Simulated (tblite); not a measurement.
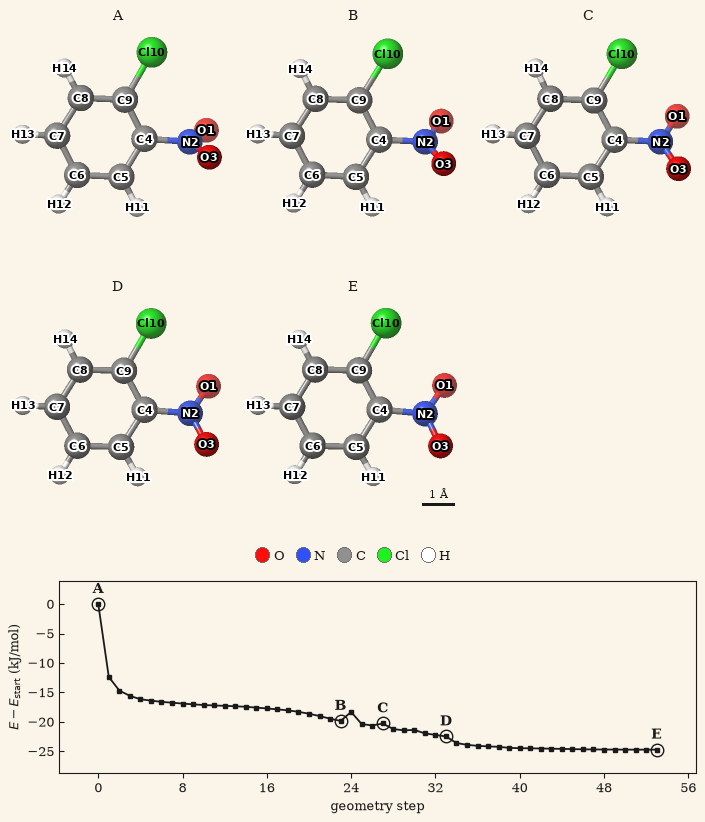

Frames of a relaxation of C$_{6}$H$_{4}$ClNO$_{2}$, marked on the history of the run. The picture is a ball-and-stick view, seen face on.

All numbers below come from GFN2-xTB geometry optimisation, gas phase (tblite). 

What happens along the run?

Answer. Over 53 geometry steps the energy falls by 24.7 kJ/mol. The atom that moves furthest after the best rigid fit is O3 (0.79 Å). Largest moves by element: O 0.79 Å, Cl 0.16 Å, H 0.15 Å, C 0.08 Å, N 0.03 Å. Near-neighbour distances that change, for instance: N2–O3 1.258 → 1.212 Å, O1–N2 1.235 → 1.208 Å, C7–C8 1.406 → 1.382 Å, C5–C6 1.397 → 1.379 Å. Among the angles between lasting bonds that change: C4–C5–H11 121.2° → 118.1°, N2–C4–C9 120.5° → 122.8°, C9–C8–H14 120.9° → 118.8°. Among other motions, torsion angles change about N2–C4 by about 45°. From step 0 to 23: O1 moves most (0.35 Å), energy −19.8 kJ/mol. From step 23 to 27: O atoms move most (0.21 Å), energy −0.43 kJ/mol. From step 27 to 33: O3 moves most (0.20 Å), energy −2.20 kJ/mol. From step 33 to 53: O atoms move most (0.11 Å), energy −2.24 kJ/mol.
